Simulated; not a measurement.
# GdOs2 (P6_3/mmc): the equilibrium volume, part 2 of 2

Aim: the volume at which the pressure of GdOs2 (P6_3/mmc) vanishes. This structure was made by substitution into a known type, so it needn't be the compound's stable form.

DFT r²SCAN, scalar-relativistic, plane waves, PAW. Earlier steps stand in the parts before.

### Step 3. Relaxing cell and atoms

Contents of input.yaml:

```yaml
crystal:
  lattice:
    - [5.35993287, 0.0, 0.0]
    - [-2.67996643, 4.64183802, 0.0]
    - [0.0, 0.0, 8.79057724]
  atoms:
    - { symbol: Gd, position: [0.3333333333, 0.6666666667, 0.06286], spin: 7.84 }
    - { symbol: Gd, position: [0.6666666667, 0.3333333333, 0.56286], spin: 7.84 }
    - { symbol: Gd, position: [0.6666666667, 0.3333333333, 0.93714], spin: 7.84 }
    - { symbol: Gd, position: [0.3333333333, 0.6666666667, 0.43714], spin: 7.84 }
    - { symbol: Os, position: [0.0, 0.0, 0.0], spin: -0.4 }
    - { symbol: Os, position: [0.0, 0.0, 0.5], spin: -0.4 }
    - { symbol: Os, position: [0.830485, 0.169515, 0.25], spin: -0.35 }
    - { symbol: Os, position: [0.66097, 0.830485, 0.75], spin: -0.35 }
    - { symbol: Os, position: [0.830485, 0.66097, 0.25], spin: -0.35 }
    - { symbol: Os, position: [0.169515, 0.830485, 0.75], spin: -0.35 }
    - { symbol: Os, position: [0.33903, 0.169515, 0.25], spin: -0.35 }
    - { symbol: Os, position: [0.169515, 0.33903, 0.75], spin: -0.35 }
basis:
  ecutwfc: 500
kpoints:
  mp_grid: { grid: [9, 9, 4] }
hamiltonian:
  xc: r2scan
scf:
  occupations: { method: gaussian, width: 0.05 }
  lower_state_search: "off"
output:
  forces: true
  stress: true
  eigenvalues: true
  populations: true
  hubbard: { sites: [{ species: Gd, l: f }] }
  write_density: true
  write_potential: true
  elf: true
  volumetric_format: npy
magnetization:
  spin_polarized: true
relax:
  adjacent_minimum: "off"
  f_tol: 0.005
  max_steps: 80
  cell: { stress_tol: 0.05 }
```

Started as:

```sh
$ dft run input.yaml --threads 8 --pin off --max-ram 14336MiB --backend cpu --events-out ev --progress --plain --runs-dir out
```

Log:

```text
Warning: RAYON_NUM_THREADS=8 ignored (pool sized by the plan → 8); use --threads N
Gd: projections on atomic orbitals take those of the free atom [Kr 4d10] 4f7 5s2 5p6 5d1 6s2, of charge +0.00 (hamiltonian.pseudopotentials.projection_atoms); the dataset's partial waves leave at most 2.5e-4 of an orbital's norm unspanned inside its sphere
Engine: dft, aarch64-unknown-linux-gnu
Pseudopotentials: kind: paw
Pseudopotential: Gd, paw, valence charge 18, recommended cutoff 500 eV (meta_gga), Gd.paw
Pseudopotential: Os, paw, valence charge 16, recommended cutoff 500 eV (meta_gga), Os.paw
Functional definition: r2SCAN
  parameter k0 = 0.174
  parameter k1 = 0.065
  parameter a1 = 4.9479
  exchange = r2scan_x(k0 = k0, k1 = k1, a1 = a1)
  correlation = r2scan_c
Crystal: 12 atoms, lattice volume = 218.709 Å³
Basis set: ecut = 500 eV, 5601 PW (Γ), exchange–correlation on 160×160×288 points (64 copies of the dense FFT grid, shifted against one another)
Bands: 141, of which v1, the nominal top of the filled ones, is band 100 counted from 1 (99 counted from 0)
Symmetry: 24 space group operations
Space group: P63/mmc (ITA 194), of the structure as read, at distance tolerance 6.0e-5 Å
Magnetic group: BNS 194.263 (UNI 1493), of the structure as read, at distance tolerance 6.0e-5 Å
k-points: 36 of 324
Non-local potential: Gd, projectors of the file, l = 0: 3, l = 1: 2, l = 2: 2, l = 3: 3
Non-local potential: Os, projectors of the file, l = 0: 3, l = 1: 2, l = 2: 2, l = 3: 1
PAW form: soft (Blöchl's): semilocal exchange-correlation on the pseudo side does not see the compensation charge
PAW frozen core: Gd, regenerated for the run's functional (the file was generated under x = pbe(κ = 0.804, μ = 0.2195149727645171), c = pbe(β = 0.06672455060314922))
PAW frozen core: Os, regenerated for the run's functional (the file was generated under x = pbe(κ = 0.804, μ = 0.2195149727645171), c = pbe(β = 0.06672455060314922))
PAW one-centre angular grid: Gd, 2702 points (default); XC on 224 Gauss nodes
PAW one-centre angular grid: Os, 590 points (default); XC on 160 Gauss nodes
Initial density: superposition of atomic densities (chi_scale 0.1, normalization cell, long waves kept (reshape's long-wave potential 0.00 eV rms))
Starting moments: Σ|m| = 34.26 μB on 12 of 12 sites
Initial wavefunctions: pseudopotential atomic-orbital guess
Functional: x = r2scan, c = r2scan; τ floored in thin density (d = 2e-4 eV/Å³)
SCF iter   1: F=-128527.232618 eV  HF=-128554.990631 eV  |F-HF|=2.78e1  |Δ(HF+E_count)|=         —  Δρ=1.87e-1 (↑1.69e-1 ↓1.87e-1)  dr2=5.10e1  dr2_τ=2.64e0  dr2_m=5.82e1  M=28.826 μB ∫|m|=31.984 μB  β_m=0.30  ethr=3.10e-3  ⟨swp⟩=5.1  Hψ=31811  notcnv=0  defer=520
preconditioner: auto → Kerker (q_TF=auto, 2.688 Å⁻¹)  [metal: Δε(μ)=0.004 eV  Ē_g=9.187 eV  σ=0.050 eV  W_gap=0.04  n_scr=66 (ndim 8)  ℏωp=28.4 eV  f_vac=0.000  D(μ)=16.28/eV (n_scr^D=184)]
spin=Collinear: Kerker preconditioning applied to the charge; magnetization (m = ρ↑ − ρ↓) channel mixes plain (no charge-response kernel on spin).
SCF iter   2: F=-128562.889268 eV  HF=-128553.849839 eV  |F-HF|=9.04e0  |Δ(HF+E_count)|=    1.14e0  Δρ=1.53e-1 (↑1.19e-1 ↓1.53e-1)  dr2=7.63e0  dr2_τ=8.27e-1  dr2_m=3.60e1  M=28.541 μB ∫|m|=32.095 μB  β_m=0.30  ethr=3.10e-3  ⟨swp⟩=2.0  Hψ=17588  notcnv=0  defer=1432  κ⁻¹=1.0e0(r=1)
SCF iter   3: F=-128567.693294 eV  HF=-128561.085571 eV  |F-HF|=6.61e0  |Δ(HF+E_count)|=    7.24e0  Δρ=1.07e-1 (↑9.22e-2 ↓1.07e-1)  dr2=1.54e0  dr2_τ=2.99e-1  dr2_m=1.97e1  M=28.043 μB ∫|m|=31.817 μB  β_m=0.30  ethr=3.10e-3  ⟨swp⟩=2.7  Hψ=14658  notcnv=0  defer=1432  κ⁻¹=4.3e-2(r=2)
SCF iter   4: F=-128568.591187 eV  HF=-128565.218142 eV  |F-HF|=3.37e0  |Δ(HF+E_count)|=    4.13e0  Δρ=7.77e-2 (↑7.01e-2 ↓7.77e-2)  dr2=3.39e-1  dr2_τ=1.45e-1  dr2_m=1.09e1  M=27.789 μB ∫|m|=31.707 μB  β_m=1.00  ethr=7.68e-4  ⟨swp⟩=2.9  Hψ=19757  notcnv=0  defer=1458  κ⁻¹=9.4e-4(r=3)
SCF iter   5: F=-128568.397498 eV  HF=-128563.231766 eV  |F-HF|=5.17e0  |Δ(HF+E_count)|=    1.99e0  Δρ=9.61e-3 (↑7.10e-3 ↓9.61e-3)  dr2=2.40e-1  dr2_τ=3.71e-2  dr2_m=1.21e-1  M=27.179 μB ∫|m|=31.509 μB  β_m=0.30  ethr=1.69e-4  ⟨swp⟩=3.8  Hψ=21058  notcnv=0  defer=1460  κ⁻¹=1.7e-4(r=4)
SCF iter   6: F=-128568.666314 eV  HF=-128566.043064 eV  |F-HF|=2.62e0  |Δ(HF+E_count)|=    2.81e0  Δρ=5.76e-3 (↑4.64e-3 ↓5.76e-3)  dr2=1.14e-1  dr2_τ=2.24e-3  dr2_m=4.45e-2  M=27.131 μB ∫|m|=31.541 μB  β_m=0.30  ethr=1.20e-4  ⟨swp⟩=2.5  Hψ=17171  notcnv=0  defer=1457  κ⁻¹=1.7e-5(r=5)
SCF iter   7: F=-128568.779020 eV  HF=-128567.424810 eV  |F-HF|=1.35e0  |Δ(HF+E_count)|=    1.38e0  Δρ=3.52e-3 (↑2.79e-3 ↓3.52e-3)  dr2=5.48e-2  dr2_τ=1.12e-3  dr2_m=1.52e-2  M=27.086 μB ∫|m|=31.537 μB  β_m=1.20  ethr=5.68e-5  ⟨swp⟩=2.7  Hψ=16113  notcnv=0  defer=1450
Mixer restart at iter 7: flushing history
spin-set hold released at iteration 7 (site moments contracting): the magnetisation degrees of freedom join the quasi-Newton model from the next iteration; the mixer history was flushed
SCF iter   8: F=-128568.845220 eV  HF=-128568.026548 eV  |F-HF|=8.19e-1  |Δ(HF+E_count)|=   6.02e-1  Δρ=1.35e-3 (↑1.15e-3 ↓1.35e-3)  dr2=1.95e-2  dr2_τ=4.29e-4  dr2_m=8.70e-4  M=26.904 μB ∫|m|=31.536 μB  β_m=1.20  ethr=2.74e-5  ⟨swp⟩=2.3  Hψ=15716  notcnv=0  defer=1450  κ⁻¹=1.0e0(r=1)
SCF iter   9: F=-128568.889882 eV  HF=-128568.573451 eV  |F-HF|=3.16e-1  |Δ(HF+E_count)|=   5.47e-1  Δρ=1.03e-3 (↑7.95e-4 ↓1.03e-3)  dr2=8.04e-3  dr2_τ=5.88e-4  dr2_m=4.42e-4  M=26.841 μB ∫|m|=31.577 μB  β_m=1.20  ethr=9.77e-6  ⟨swp⟩=2.5  Hψ=17211  notcnv=0  defer=1449  κ⁻¹=9.0e-2(r=2)
SCF iter  10: F=-128568.913670 eV  HF=-128568.895030 eV  |F-HF|=1.86e-2  |Δ(HF+E_count)|=   3.22e-1  Δρ=5.25e-4 (↑4.15e-4 ↓5.25e-4)  dr2=1.90e-3  dr2_τ=4.37e-5  dr2_m=6.75e-5  M=26.813 μB ∫|m|=31.639 μB  β_m=1.20  ethr=4.02e-6  ⟨swp⟩=3.1  Hψ=17898  notcnv=0  defer=1452  κ⁻¹=2.7e-2(r=3)
SCF iter  11: F=-128568.914622 eV  HF=-128568.911858 eV  |F-HF|=2.76e-3  |Δ(HF+E_count)|=   1.68e-2  Δρ=3.02e-4 (↑2.24e-4 ↓3.02e-4)  dr2=4.88e-4  dr2_τ=1.85e-5  dr2_m=2.21e-5  M=26.818 μB ∫|m|=31.656 μB  β_m=1.20  ethr=9.50e-7  ⟨swp⟩=2.4  Hψ=17542  notcnv=0  defer=1504  κ⁻¹=2.6e-3(r=4)
SCF iter  12: F=-128568.914824 eV  HF=-128568.908638 eV  |F-HF|=6.19e-3  |Δ(HF+E_count)|=   3.22e-3  Δρ=1.11e-4 (↑1.11e-4 ↓1.11e-4)  dr2=4.40e-5  dr2_τ=5.50e-6  dr2_m=9.47e-6  M=26.842 μB ∫|m|=31.624 μB  β_m=1.20  ethr=2.44e-7  ⟨swp⟩=2.0  Hψ=16960  notcnv=0  defer=1504  κ⁻¹=5.2e-4(r=5)
SCF iter  13: F=-128568.915517 eV  HF=-128568.914458 eV  |F-HF|=1.06e-3  |Δ(HF+E_count)|=   5.82e-3  Δρ=6.54e-5 (↑6.54e-5 ↓5.30e-5)  dr2=1.44e-5  dr2_τ=1.07e-6  dr2_m=1.68e-6  M=26.849 μB ∫|m|=31.610 μB  β_m=1.20  ethr=2.20e-8  ⟨swp⟩=3.1  Hψ=18157  notcnv=0  defer=1504  κ⁻¹=1.2e-4(r=6)
SCF iter  14: F=-128568.915573 eV  HF=-128568.915485 eV  |F-HF|=8.82e-5  |Δ(HF+E_count)|=   1.03e-3  Δρ=3.62e-5 (↑3.62e-5 ↓3.19e-5)  dr2=5.73e-6  dr2_τ=2.36e-7  dr2_m=4.42e-7  M=26.847 μB ∫|m|=31.612 μB  β_m=1.20  ethr=7.19e-9  ⟨swp⟩=2.5  Hψ=16266  notcnv=0  defer=1504  κ⁻¹=4.6e-5(r=7)
SCF iter  15: F=-128568.915577 eV  HF=-128568.915570 eV  |F-HF|=7.54e-6  |Δ(HF+E_count)|=   8.50e-5  Δρ=1.32e-5 (↑1.32e-5 ↓1.26e-5)  dr2=1.10e-6  dr2_τ=3.15e-8  dr2_m=6.39e-8  M=26.842 μB ∫|m|=31.619 μB  β_m=1.20  ethr=2.87e-9  ⟨swp⟩=2.1  Hψ=15848  notcnv=0  defer=1504  κ⁻¹=6.9e-6(r=8)
SCF iter  16: F=-128568.915577 eV  HF=-128568.915546 eV  |F-HF|=3.13e-5  |Δ(HF+E_count)|=   2.42e-5  Δρ=9.49e-6 (↑7.49e-6 ↓9.49e-6)  dr2=3.01e-7  dr2_τ=2.43e-8  dr2_m=2.42e-8  M=26.841 μB ∫|m|=31.622 μB  β_m=1.20  ethr=5.50e-10  ⟨swp⟩=2.0  Hψ=15267  notcnv=0  defer=1504  κ⁻¹=1.1e-5(r=8)
SCF iter  17: F=-128568.915579 eV  HF=-128568.915576 eV  |F-HF|=2.74e-6  |Δ(HF+E_count)|=   3.06e-5  Δρ=4.18e-6 (↑4.18e-6 ↓3.74e-6)  dr2=6.20e-8  dr2_τ=4.31e-9  dr2_m=7.26e-9  M=26.841 μB ∫|m|=31.622 μB  β_m=1.20  ethr=5.00e-11  ⟨swp⟩=16.7  Hψ=89740  notcnv=0  κ⁻¹=7.6e-6(r=8)
SCF iter  18: F=-128568.915579 eV  HF=-128568.915579 eV  |F-HF|=8.28e-8  |Δ(HF+E_count)|=   2.97e-6  Δρ=2.49e-6 (↑2.49e-6 ↓2.36e-6)  dr2=2.77e-8  dr2_τ=9.26e-10  dr2_m=1.69e-9  M=26.841 μB ∫|m|=31.622 μB  β_m=1.20  ethr=3.10e-11  ⟨swp⟩=8.7  Hψ=60746  notcnv=0  κ⁻¹=5.7e-6(r=8)
SCF iter  19: F=-128568.915579 eV  HF=-128568.915579 eV  |F-HF|=9.79e-9  |Δ(HF+E_count)|=   7.48e-8  Δρ=1.38e-6 (↑1.38e-6 ↓1.31e-6)  dr2=9.96e-9  dr2_τ=1.51e-10  dr2_m=2.03e-10  M=26.841 μB ∫|m|=31.621 μB  ethr=1.39e-11  ⟨swp⟩=7.1  Hψ=50710  notcnv=0
SCF 1 converged in 19 iterations: F = -128568.915579 eV  dr2 = 9.96e-9
relax step   1: F+E_penalty+E_count = -128568.91557910 eV  Δ(F+E_penalty+E_count) = +0.000e0 eV  max|allowed force component| = 3.463e-1 eV/Å  Δτ_max = 0.0000 Å  P = -1.727 GPa  Ω = 218.709 Å³  (19 SCF iters, dr2 threshold 1.00e-7 eV, accepted)
[... 21 lines left out ...]
relax step   2: F+E_penalty+E_count = -128568.91952605 eV  Δ(F+E_penalty+E_count) = -3.947e-3 eV  max|allowed force component| = 4.301e-1 eV/Å  Δτ_max = 0.0606 Å  P = +4.556 GPa  Ω = 212.942 Å³  energy of the carried Pulay correction = +3.626e-3 eV  (11 SCF iters, dr2 threshold 1.20e-6 eV, accepted)
[... 31 lines left out ...]
relax step   4: F+E_penalty+E_count = -128569.00999262 eV  Δ(F+E_penalty+E_count) = -1.708e-3 eV  max|allowed force component| = 1.949e-2 eV/Å  Δτ_max = 0.0012 Å  P = +0.005 GPa  Ω = 217.057 Å³  energy of the carried Pulay correction = +1.029e-3 eV  (7 SCF iters, dr2 threshold 1.00e-6 eV, accepted)
[... 28 lines left out ...]
relax step   6: F+E_penalty+E_count = -128569.00939565 eV  Δ(F+E_penalty+E_count) = +7.188e-4 eV  max|allowed force component| = 3.361e-3 eV/Å  Δτ_max = 0.0000 Å  P = -0.024 GPa  Ω = 217.099 Å³  stress off target by 3.01e-2 GPa  SCF on the basis re-selected at this cell (its energy is not comparable with the rows above)  (8 SCF iters)
[... 1 line left out ...]
SCF converged after 8 iterations
Stability not checked: this state was not tested for a lower state beside it, because the mixer in use, unlike msr1, does not test its closes by its own steps (another_mixer; see scf.mixing.algorithm and scf.lower_state_search)
Magnetization: 27.0480 μB (113.5240 up, 86.4760 down)
Absolute magnetization: 31.2596 μB (∫|ρ↑−ρ↓|, with the PAW one-centre terms)
Spin contamination: 1.3614 ħ² per cell (⟨S²⟩ above its minimum at these occupations)
Per-site moments (μB) at R_I (Å): [(7.10538334437608, 1.2826671652700896), (7.105383344376085, 1.2826671652700896), (7.105383344376082, 1.28266716527009), (7.105383344376083, 1.2826671652700896), (-0.22456563778941813, 1.1264631235386915), (-0.22456563778941965, 1.1264631235386915), (-0.25237329770943634, 1.0661184166324922), (-0.2523732977094352, 1.066118416632492), (-0.2523732977094352, 1.0661184166324926), (-0.2523732977094358, 1.066118416632492), (-0.2523732977094363, 1.0661184166324922), (-0.2523732977094352, 1.0661184166324926)]
Free energy (F): -128569.009396 eV
Harris-Foulkes:  -128569.009396 eV  (|F-HF|=8.73e-11)
Internal energy: -128568.996339 eV  (E = F + TS)
E sigma→0 (E₀):  -128569.002868 eV
Entropy (-TS):   -0.013056 eV (-1.088 meV/atom)
Fermi energy:    20.506762 eV
--- Per-component energies (eV) ---
  E_band       = -785.073750
  E_kinetic    = 6127.275386
  E_local      = -14359.169800  (includes V_loc(G=0)·N_el)
  E_nonlocal   = 1125.893450
  E_hartree    = 5937.930941
  E_xc         = -2931.146299
  E_vxc        = -3652.533816  (∫ρ·V_xc dr)
  E_paw        = -98181.795965  (= ΣΔE_a)
  E_vpaw       = -2111.168208  (= ΣTr[D̂ρ^β])
  E_aug_tail   = -0.001175  (compensation charges beyond the density's cutoff)
  E_vtau       = 208.768779  (kinetic-family band-sum trace: ∫τ·v_τ [+ j·A + Jᵃ·Aᵃ] dr)
  E_ewald      = -26286.260075
  E_core_change = -1.722802  (= ΣΔE_core)
  E_smearing   = -0.013056  (= −TS)
  E_closure    = 0.000000  (closes the sum)
  Σ components = -128569.009396   (vs F -128569.009396, Δ=0.00e0)
--- Forces (eV/Å), atoms counted from 1 ---
  atom   1  Gd    -0.00000000     0.00000000    -0.00336147
  atom   2  Gd     0.00000000    -0.00000000    -0.00336147
  atom   3  Gd     0.00000000    -0.00000000     0.00336147
  atom   4  Gd    -0.00000000     0.00000000     0.00336147
  atom   5  Os     0.00000000    -0.00000000    -0.00000000
  atom   6  Os     0.00000000     0.00000000     0.00000000
  atom   7  Os    -0.00098448     0.00056839     0.00000000
  atom   8  Os    -0.00098448    -0.00056839     0.00000000
  atom   9  Os    -0.00000000    -0.00113677     0.00000000
  atom  10  Os     0.00098448    -0.00056839     0.00000000
  atom  11  Os     0.00098448     0.00056839     0.00000000
  atom  12  Os     0.00000000     0.00113677     0.00000000
  max |Σ_I F_I| component: 3.25e-18 eV/Å
--- Stress (GPa, compression-positive) ---
       -0.030100       0.000000       0.000000
        0.000000      -0.030100       0.000000
        0.000000       0.000000      -0.012162
  P = ⅓ Tr σ = -0.0241 GPa (-0.241 kbar)
--- Band table (eV; the first three rows and the last of 72) ---
[... 4 lines left out ...]
--- Relaxed structure (5 steps of the walk, 5 accepted, 1 SCFs on fresh bases) ---
  F+E_penalty+E_count = -128569.00939565 eV   max|allowed force component| = 3.361e-3 eV/Å   (the final SCF, on the basis selected at the relaxed cell)
  cell:  # Å, volume = 217.0991 Å³
    - [5.288974482565474, -2.8485346370027523e-9, 0.0]
    - [-2.644487238815834, 4.580386263293626, 0.0]
    - [0.0, 0.0, 8.961578998528939]
  atoms:
    - { symbol: Gd, position: [0.33333333333333326, 0.6666666666666667, 0.06549998020861256] }
    - { symbol: Gd, position: [0.6666666666666666, 0.33333333333333326, 0.5654999802086126] }
    - { symbol: Gd, position: [0.6666666666666666, 0.33333333333333326, 0.934500019791387] }
    - { symbol: Gd, position: [0.33333333333333326, 0.6666666666666667, 0.4345000197913874] }
    - { symbol: Os, position: [-1.3146601139709537e-19, -2.725003611561405e-20, 6.577965733896857e-20] }
    - { symbol: Os, position: [-1.3146601139709522e-19, -2.7250036115613955e-20, 0.49999999999999994] }
    - { symbol: Os, position: [0.8295545449239902, 0.1704454550760097, 0.24999999999999997] }
    - { symbol: Os, position: [0.6591090898479804, 0.8295545449239903, 0.7499999999999999] }
    - { symbol: Os, position: [0.8295545449239903, 0.6591090898479804, 0.24999999999999997] }
    - { symbol: Os, position: [0.1704454550760097, 0.8295545449239902, 0.7499999999999999] }
    - { symbol: Os, position: [0.34089091015201944, 0.1704454550760097, 0.24999999999999997] }
    - { symbol: Os, position: [0.17044545507600967, 0.34089091015201933, 0.7499999999999999] }
--- Löwdin populations: 12 sites ---
  site symbol       q [e]    m [muB]
     0     Gd     18.0667     7.3031
     1     Gd     18.0667     7.3031
     2     Gd     18.0667     7.3031
     3     Gd     18.0667     7.3031
     4     Os     15.8183    -0.2492
     5     Os     15.8183    -0.2492
     6     Os     15.8058    -0.2944
     7     Os     15.8058    -0.2944
     8     Os     15.8058    -0.2944
     9     Os     15.8058    -0.2944
    10     Os     15.8058    -0.2944
    11     Os     15.8058    -0.2944
  spilling = 0.006308 (of n_electrons = 200.000000)
--- Occupation matrices: 4 shells (Löwdin-built; ε = 2.00e-2, provisional) ---
  Gd0 f_4F: site group C3v (3m)
  Gd0 f_4F up     Tr n = 6.9901  λ = 0.998 0.998 0.998 0.999 0.999 0.999 0.999  [7× z3 0.14 (T1 0.43) E(0.57)]
  Gd0 f_4F dn     Tr n = 0.0826  λ = 0.005 0.011 0.011 0.013 0.013 0.013 0.015  [7× z3 0.14 (T1 0.43) E(0.57)]
  Gd1 f_4F: site group C3v (3m)
  Gd1 f_4F up     Tr n = 6.9901  λ = 0.998 0.998 0.998 0.999 0.999 0.999 0.999  [7× z3 0.14 (T1 0.43) E(0.57)]
  Gd1 f_4F dn     Tr n = 0.0826  λ = 0.005 0.011 0.011 0.013 0.013 0.013 0.015  [7× z3 0.14 (T1 0.43) E(0.57)]
  Gd2 f_4F: site group C3v (3m)
  Gd2 f_4F up     Tr n = 6.9901  λ = 0.998 0.998 0.998 0.999 0.999 0.999 0.999  [7× z3 0.14 (T1 0.43) E(0.57)]
  Gd2 f_4F dn     Tr n = 0.0826  λ = 0.005 0.011 0.011 0.013 0.013 0.013 0.015  [7× z3 0.14 (T1 0.43) E(0.57)]
  Gd3 f_4F: site group C3v (3m)
  Gd3 f_4F up     Tr n = 6.9901  λ = 0.998 0.998 0.998 0.999 0.999 0.999 0.999  [7× z3 0.14 (T1 0.43) E(0.57)]
  Gd3 f_4F dn     Tr n = 0.0826  λ = 0.005 0.011 0.011 0.013 0.013 0.013 0.015  [7× z3 0.14 (T1 0.43) E(0.57)]
  Tr n, λ and their labels are of the run-group-symmetrised matrices; stabiliser: 24 of 48 elements of G0×{1,Θ} (closed), max defect 5.7e-15 at τ = 4.2e-3
```

Wall time 5.5 min (8 threads of Arm Neoverse V2, shared host); peak memory 3.4 GiB.

The steps of the relaxation:

```
step  energy from step 1 (meV/atom)  largest force component (eV/Å)  pressure (GPa)  volume (Å³/atom)
   1                            0.0                           0.346           -1.73            18.226
   2                           -0.3                           0.430            4.56            17.745
   3                           -7.7                           0.030           -0.52            18.130
   4                           -7.9                           0.019            0.00            18.088
   5                           -7.9                           0.003           -0.02            18.092
   6                           -7.8                           0.003           -0.02            18.092
```

Step 1 is the start. Step 6 repeats the geometry before it on a plane-wave basis chosen anew for the final cell, which shifts the energy by +0.1 meV/atom. The run keeps the 24 symmetry operations that it found, so it can't reach a distortion that breaks them.

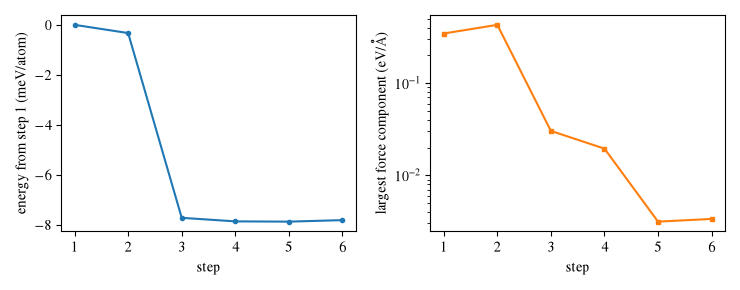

Energy and largest force along the relaxation.

Result: volume 18.092 Å³/atom, pressure -0.02 GPa, no gap, spin moments in the atoms' spheres Gd 7.11; Os -0.22, -0.25 μB.

### Step 4. The cell, before and after

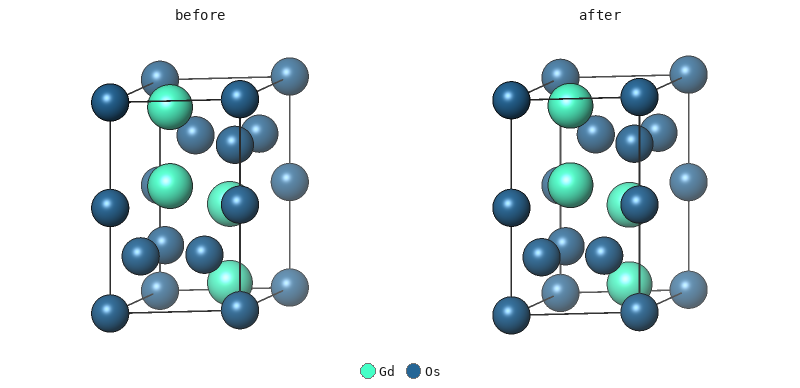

The structure before (left) and after (right), at one scale.

How the cell compares, before and after:

| cell as typed | before | after | change |
| --- | --- | --- | --- |
| a (Å) | 5.360 | 5.289 | -1.3 % |
| b (Å) | 5.360 | 5.289 | -1.3 % |
| c (Å) | 8.791 | 8.962 | +1.9 % |
| volume (Å³/atom) | 18.226 | 18.092 | -0.7 % |
| shortest distance (Å) | 2.634 | 2.585 | -1.9 % |
| space group | P6_3/mmc | P6_3/mmc | same |

### Step 5. Summary of results

What follows sums up all 2 parts. Changes of volume or cell count from the first structure of part 1.

| quantity | value |
| --- | --- |
| volume | 18.092 Å³/atom |
| pressure | -0.02 GPa |
| conventional cell | a = 5.289 Å, b = 5.289 Å, c = 8.962 Å, α = 90.00°, β = 90.00°, γ = 120.00° |
| gap on the mesh | none (metal) |
| spin moments in spheres | Gd 7.11; Os -0.22, -0.25 μB |

In words: From the first run shown, the volume went from 18.23 to 18.09 Å³/atom (-0.7 %) in 2 runs, where the pressure is zero within 0.02 GPa. Spin–orbit coupling is left out, though the cell holds Os; in elements this heavy it can shift levels and gaps by tenths of an eV. No U acts on the 4f shell, so its levels can lie too near the Fermi level.
